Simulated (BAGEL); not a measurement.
# PBE0/6-31G(d) (density fitting with qzvpp-jkfit, spherical functions) run of C3H4F2 (SMILES F[C@@H]1C[C@H]1F)

Aim: the energy change on altering one bond length of C3H4F2 at PBE0/6-31G* (density fitting with qzvpp-jkfit, spherical functions), from 2 runs. 

The results are computed with BAGEL 1.2.2.

2 further runs of the same task are left out: 2 set aside as unsound or not needed. Runs told in other sessions of the task aren't counted.

## 1. The molecule

C3H4F2 has 9 atoms, charge 0, and is taken as a singlet. SMILES: `F[C@@H]1C[C@H]1F`. The coordinates come from a GFN2-xTB relaxation.

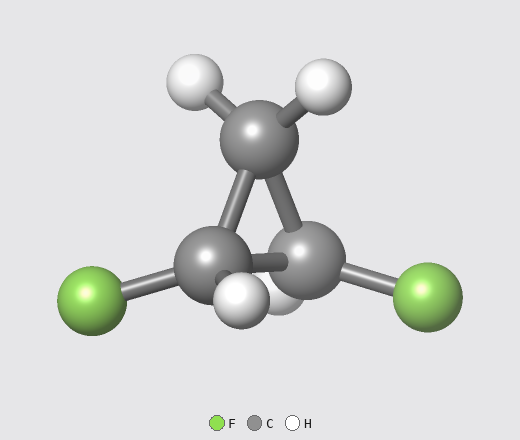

The structure, seen from a chosen angle (fluorine green, carbon grey, hydrogen white).

## 2. The energy at PBE0/6-31G(d) (density fitting with qzvpp-jkfit, spherical functions)

Contents of calc.json:

```json
{ "bagel" : [

{
  "title" : "molecule",
  "basis" : "6-31gs.json",
  "df_basis" : "qzvpp-jkfit",
  "angstrom" : "true",
  "geometry" : [
    { "atom" : "F", "xyz" : [      -0.332250,      -1.328030,      -1.395260 ] },
    { "atom" : "C", "xyz" : [      -0.048330,      -0.119140,      -0.839440 ] },
    { "atom" : "C", "xyz" : [       0.797220,      -0.086530,       0.397780 ] },
    { "atom" : "C", "xyz" : [      -0.671700,       0.198080,       0.479900 ] },
    { "atom" : "F", "xyz" : [      -1.069820,       1.480150,       0.698190 ] },
    { "atom" : "H", "xyz" : [       0.049100,       0.643150,      -1.601750 ] },
    { "atom" : "H", "xyz" : [       1.142820,      -1.024050,       0.803120 ] },
    { "atom" : "H", "xyz" : [       1.482250,       0.739030,       0.507490 ] },
    { "atom" : "H", "xyz" : [      -1.349280,      -0.502660,       0.949970 ] }
  ]
},

{ "title" : "ks", "xc_func" : "pbe0" },

{ "title" : "print", "file" : "orbitals.molden", "orbitals" : "true" }

]}
```

The basis set 6-31G* is read from a file made from the Basis Set Exchange's data (not shown).

The run is started by

```
$ BAGEL_NUM_THREADS=1 BAGEL calc.json > calc.out
```

What it wrote:

```text
* using 1 threads per process

  ===============================================================
  ===============================================================

  *** Geometry ***

  { "atom" : "F", "xyz" : [     -0.627862,     -2.509613,     -2.636659 ] },
  { "atom" : "C", "xyz" : [     -0.091330,     -0.225142,     -1.586312 ] },
  { "atom" : "C", "xyz" : [      1.506527,     -0.163518,      0.751695 ] },
  { "atom" : "C", "xyz" : [     -1.269329,      0.374317,      0.906880 ] },
  { "atom" : "F", "xyz" : [     -2.021667,      2.797078,      1.319388 ] },
  { "atom" : "H", "xyz" : [      0.092786,      1.215377,     -3.026869 ] },
  { "atom" : "H", "xyz" : [      2.159617,     -1.935174,      1.517677 ] },
  { "atom" : "H", "xyz" : [      2.801047,      1.396564,      0.959017 ] },
  { "atom" : "H", "xyz" : [     -2.549770,     -0.949890,      1.795183 ] },

  Number of auxiliary basis functions:      451

  Since a DF basis is specified, we compute 2- and 3-index integrals:
    o Being stored without compression. Storage requirement is 0.022 GB

  Number of basis functions:       78
  Number of electrons      :       40

    * METHOD: MOLECULE                             0.21

  *** Kohn-Sham DFT ***

    * Removing 17910 points whose weight is below 1.00e-10
    * Grid points: 116244

  === Nuclear Repulsion ===
   177.8711566251

       - DIIS with orbital gradients will be used.

  === KS iteration (pbe0 / 6-31gs.json) ===
      0       -283.78080041          0.14455372           0.34
      1       -241.34003351          0.22082582           0.32
      2       -281.18609628          0.19443831           0.33
      3       -308.83273168          0.09454407           0.33
      4       -315.44376243          0.03784238           0.32
      5       -315.60489749          0.03281671           0.33
      6       -316.00869305          0.00487383           0.33
      7       -316.01541725          0.00294966           0.33
      8       -316.01893421          0.00080714           0.33
      9       -316.01915663          0.00009094           0.33
     10       -316.01915985          0.00000744           0.33
     11       -316.01915986          0.00000560           0.33
     12       -316.01915987          0.00000166           0.33
     13       -316.01915987          0.00000039           0.33
     14       -316.01915987          0.00000013           0.33
     15       -316.01915987          0.00000008           0.33
     16       -316.01915987          0.00000001           0.33
    * SCF iteration converged.

    * Permanent dipole moment:
           (   -0.362457,     0.038567,    -0.180089) a.u.

    * METHOD: KS                                   6.26

    * METHOD: PRINT                                0.01

  ===============================================================
```

Run time: 6.6 s. Hardware: 1 thread of Arm Neoverse V1, shared host; peak memory 0.43 GiB.

## 3. The distorted shape at the same level

Contents of input.json:

```json
{ "bagel": [

{
  "title": "molecule",
  "basis": "6-31gs.json",
  "df_basis": "qzvpp-jkfit",
  "angstrom": true,
  "geometry": [
    { "atom": "F", "xyz": [      -0.272534,      -1.520334,      -1.428002 ] },
    { "atom": "C", "xyz": [       0.011386,      -0.311444,      -0.872182 ] },
    { "atom": "C", "xyz": [       0.856936,      -0.278834,       0.365038 ] },
    { "atom": "C", "xyz": [      -0.611984,       0.005776,       0.447158 ] },
    { "atom": "F", "xyz": [      -1.069820,       1.480150,       0.698190 ] },
    { "atom": "H", "xyz": [       0.108816,       0.450846,      -1.634492 ] },
    { "atom": "H", "xyz": [       1.202536,      -1.216354,       0.770378 ] },
    { "atom": "H", "xyz": [       1.541966,       0.546726,       0.474748 ] },
    { "atom": "H", "xyz": [      -1.289564,      -0.694964,       0.917228 ] }
  ]
},

{
  "title": "ks",
  "xc_func": "pbe0"
},

{
  "title": "print",
  "file": "orbitals.molden",
  "orbitals": true
}

]}
```

The basis set 6-31G* is read from a file made from the Basis Set Exchange's data (not shown).

The run is started by

```
$ BAGEL_NUM_THREADS=1 BAGEL input.json > input.out
```

What it wrote:

```text
* using 1 threads per process

  ===============================================================
  ===============================================================

  *** Geometry ***

  { "atom" : "F", "xyz" : [     -0.515015,     -2.873015,     -2.698533 ] },
  { "atom" : "C", "xyz" : [      0.021516,     -0.588544,     -1.648185 ] },
  { "atom" : "C", "xyz" : [      1.619374,     -0.526920,      0.689822 ] },
  { "atom" : "C", "xyz" : [     -1.156482,      0.010915,      0.845006 ] },
  { "atom" : "F", "xyz" : [     -2.021667,      2.797078,      1.319388 ] },
  { "atom" : "H", "xyz" : [      0.205632,      0.851975,     -3.088742 ] },
  { "atom" : "H", "xyz" : [      2.272464,     -2.298576,      1.455803 ] },
  { "atom" : "H", "xyz" : [      2.913893,      1.033162,      0.897144 ] },
  { "atom" : "H", "xyz" : [     -2.436923,     -1.313292,      1.733310 ] },

  Number of auxiliary basis functions:      451

  Since a DF basis is specified, we compute 2- and 3-index integrals:
    o Being stored without compression. Storage requirement is 0.022 GB

  Number of basis functions:       78
  Number of electrons      :       40

    * METHOD: MOLECULE                             0.21

  *** Kohn-Sham DFT ***

    * Removing 17611 points whose weight is below 1.00e-10
    * Grid points: 116543

  === Nuclear Repulsion ===
   172.5816108907

       - DIIS with orbital gradients will be used.

  === KS iteration (pbe0 / 6-31gs.json) ===
      0       -284.57853639          0.14468209           0.35
      1       -237.76838106          0.20853048           0.33
      2       -272.11585013          0.21134355           0.33
      3       -303.15878067          0.12071385           0.33
      4       -313.15195716          0.08066726           0.33
      5       -315.93323921          0.01176176           0.32
      6       -315.94716722          0.01122501           0.31
      7       -315.99531387          0.00321081           0.34
      8       -315.99879941          0.00109009           0.33
      9       -315.99909072          0.00076435           0.33
     10       -315.99932530          0.00031197           0.34
     11       -315.99936210          0.00003869           0.34
     12       -315.99936266          0.00001416           0.34
     13       -315.99936273          0.00000353           0.34
     14       -315.99936273          0.00000245           0.34
     15       -315.99936273          0.00000027           0.33
     16       -315.99936273          0.00000011           0.33
     17       -315.99936273          0.00000005           0.33
     18       -315.99936273          0.00000002           0.33
     19       -315.99936273          0.00000001           0.33
    * SCF iteration converged.

    * Permanent dipole moment:
           (   -0.533046,     0.337263,    -0.081928) a.u.

    * METHOD: KS                                   7.31

    * METHOD: PRINT                                0.01

  ===============================================================
```

Run time: 7.8 s. Hardware: 1 thread of Arm Neoverse V1, shared host; peak memory 0.43 GiB.

## 4. What came out

At PBE0/6-31G* (density fitting with qzvpp-jkfit, spherical functions):

| quantity | value |
| --- | --- |
| first shape: total energy | -316.01916 Eh |
| first shape: dipole moment | 1.03 D |
| first shape: HOMO energy | -7.83 eV |
| first shape: LUMO energy | 1.96 eV |
| first shape: HOMO–LUMO gap | 9.78 eV |
| distorted shape: total energy | -315.99936 Eh |
| distorted shape: dipole moment | 1.62 D |
| distorted shape: HOMO energy | -8.26 eV |
| distorted shape: LUMO energy | 0.65 eV |
| distorted shape: HOMO–LUMO gap | 8.91 eV |
| energy change with the C4–F5 bond stretched from 1.360 to 1.564 Å | 0.539 eV |

In words: With the C4–F5 bond stretched from 1.360 to 1.564 Å the energy rises by 0.54 eV (52.0 kJ/mol). The first shape isn't relaxed at this level, so the change isn't measured from a minimum.
